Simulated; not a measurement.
# Relaxation around Sn on the Ga site in GaAs

Sn on the Ga site in GaAs, a crystal with space group F4̄3m: charge state −1, in a supercell of 54 atoms. The atoms were relaxed with r²SCAN.

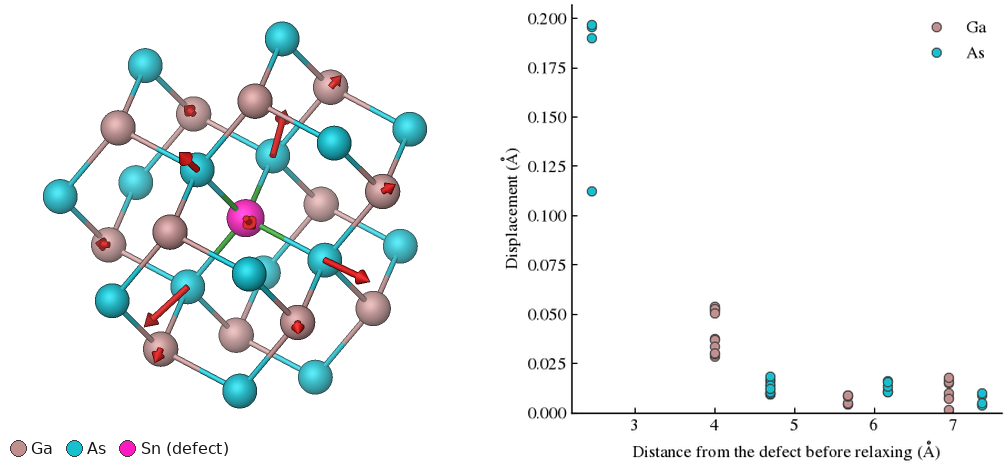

Left: the surroundings of the defect before relaxing, with arrows 8 times as long as the displacements. Right: how far each other atom moves.

The nearest neighbours of the Sn atom are four As. Their distance from it grows from 2.45 to 2.63 Å on average. The largest displacement of another atom is 0.20 Å; beyond 6.0 Å, half the shortest distance between a defect and its periodic image, no atom moves by more than 0.02 Å.

The run (relaxation of atoms, r2SCAN, Ga26SnAs27, 54 atoms, charge -1, k-mesh 2×2×2, cutoff 500 eV) took 16 min on 4 threads of Arm Neoverse V2, shared host.
